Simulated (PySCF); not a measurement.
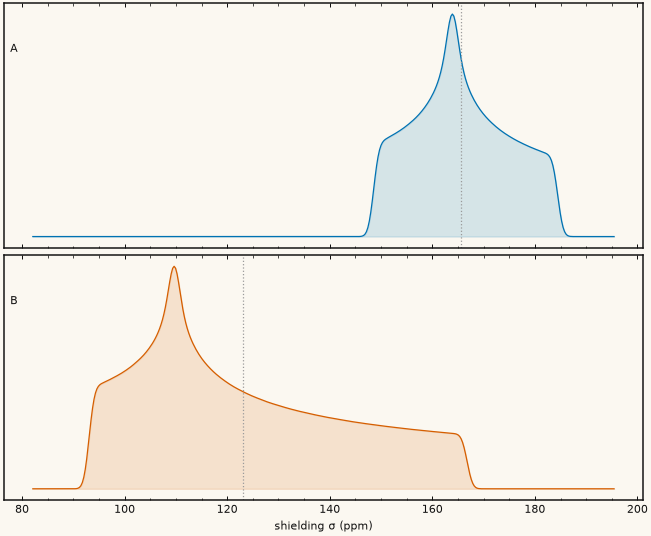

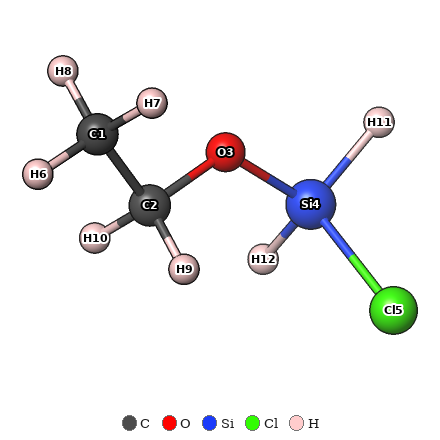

Static powder patterns (¹³C) from GIAO shielding tensors of C₂H₇ClOSi, SMILES CCO[SiH2]Cl, PBE0/pcSseg-1 (IEF-PCM water) in PySCF 2.14.0, at a PBE0-D3(BJ)/def2-SVP geometry (no frequency check); absolute shielding, one fixed geometry of the isolated molecule without any motion, no dipolar terms. The dotted line is the isotropic value; skew is 3(σiso − σ22)/span.

### The panels belong to C1 and C2. Which is which?

panel A: C1, σ11, σ22, σ33 = 149, 164, 184 ppm, isotropic 166, span 36 ppm, skew 0.14; panel B: C2, σ11, σ22, σ33 = 93, 110, 167 ppm, isotropic 123, span 74 ppm, skew 0.55.

Caveats: one conformer of a flexible molecule.

Cost: the PBE0/pcSseg-1 NMR shielding run behind this (12 atoms in its input) took 15 s of wall time on one thread (processor not recorded).
